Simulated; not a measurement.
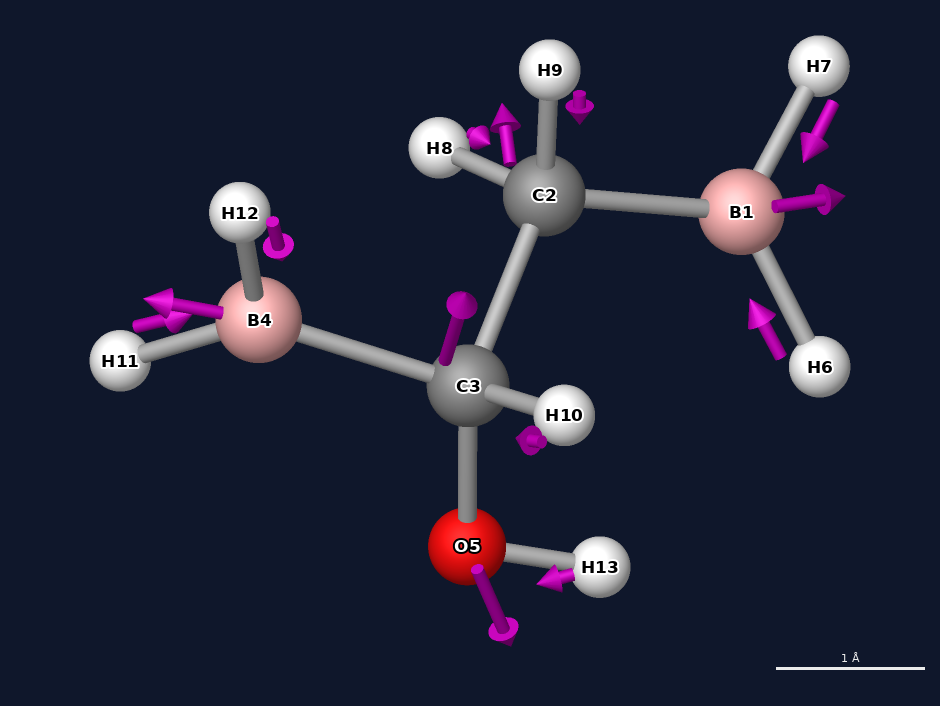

Arrows show the forces on the atoms, 3 Å of arrow for 1 eV/Å; forces under a tenth of the largest aren't drawn. Level of theory: ωB97M-V/def2-TZVPP.

On which atom is the force largest, and how large is it?

Answer. On C3: 0.34 eV/Å.

Along which bond is the force strongest?

Answer. C3–O5, now 1.412 Å: the forces push its atoms apart, so a first step downhill lengthens it.

List the force components in the frame of the picture (x right, y up, z towards the viewer), in eV/Å.

| atom | Fx | Fy | Fz |
| --- | --- | --- | --- |
| B1 | 0.16 | 0.02 | −0.10 |
| C2 | −0.02 | 0.14 | −0.05 |
| C3 | 0.05 | 0.15 | 0.29 |
| B4 | −0.18 | 0.03 | 0.05 |
| O5 | 0.08 | −0.18 | −0.19 |
| H6 | −0.07 | 0.13 | 0.04 |
| H7 | −0.07 | −0.14 | 0.05 |
| H8 | 0.04 | −0.03 | 0.05 |
| H9 | 0.00 | −0.07 | −0.04 |
| H10 | −0.06 | 0.01 | −0.07 |
| H11 | 0.13 | 0.03 | 0.08 |
| H12 | 0.02 | −0.09 | −0.13 |
| H13 | −0.08 | −0.02 | 0.01 |

Cost: the wB97M-V/def2-TZVPP single point behind this (13 atoms in its input) took 8 s of wall time on 4 threads of Arm Neoverse V2. Command: `dft run in.yaml --threads 4 --pin off --events-out ev --progress --plain --max-ram 10444MiB`. The host was shared with other jobs. The program was a development build.
